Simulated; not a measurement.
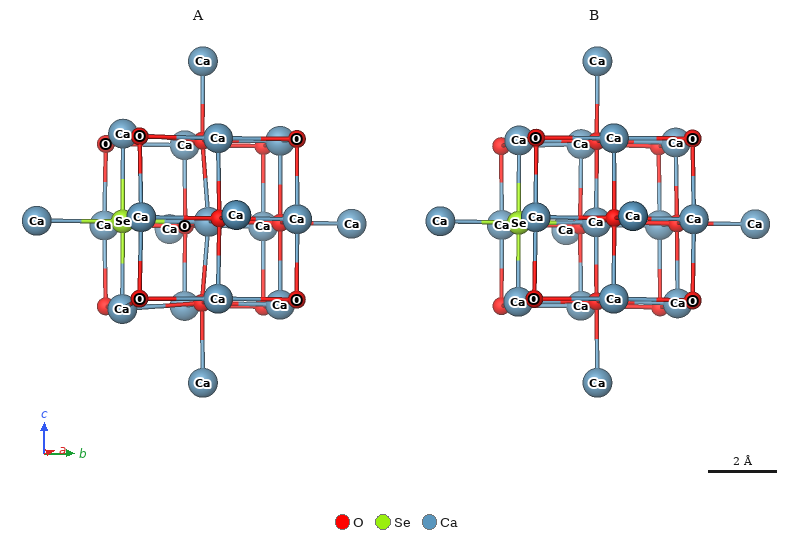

Two geometries of a defect cell of composition O31SeCa32 (cell charge +1), drawn at one scale. One is the start of a relaxation, the other its converged end. The picture is a ball-and-stick view of the atoms within 5.0 Å of the atom that moves most (axes of the cell of the calculation (origin shifted)), seen from a free direction.

Method: DFT, PBEsol, PAW, plane waves. Set-up: plane-wave cutoff 420 eV; k-point mesh 1 × 1 × 1; mesh shifted by (0.25, 0.25, 0.25); collinear spin; atoms relaxed in a fixed cell; force threshold 0.03 eV/Å; at most 80 steps.

Question: Which one is relaxed?

Answer: Structure A is the relaxed one. The atoms of the start lie slightly off their symmetric places, so part of the fall in energy undoes that. The atom that moves furthest is a Ca atom (0.25 Å along +b). By element the largest moves are Ca 0.25 Å, O 0.07 Å, Se 0.04 Å. The cell stays as it was. Among the contacts that change: Ca–Ca 3.337 → 3.667 Å, Ca–Ca 3.358 → 3.686 Å, Ca–Ca 3.357 → 3.666 Å, Ca–Ca 3.389 → 3.689 Å. Among the angles between lasting bonds that change: Ca–O–Ca 89.3° → 98.9°, Ca–O–Ca 89.9° → 98.9°, Ca–O–Ca 90.7° → 99.5°. After 4 geometry steps the energy has fallen by 3.091 eV per cell of the calculation. The largest force component goes from 5.1 to 0.021 eV/Å. The run took 9 s on 1 × NVIDIA GB300 Max-Q with 8 threads of Arm Neoverse-V2, peak memory 1.8 GiB.

Limits of the set-up: the cell is charged, on a uniform background, and energies carry no finite-size correction.
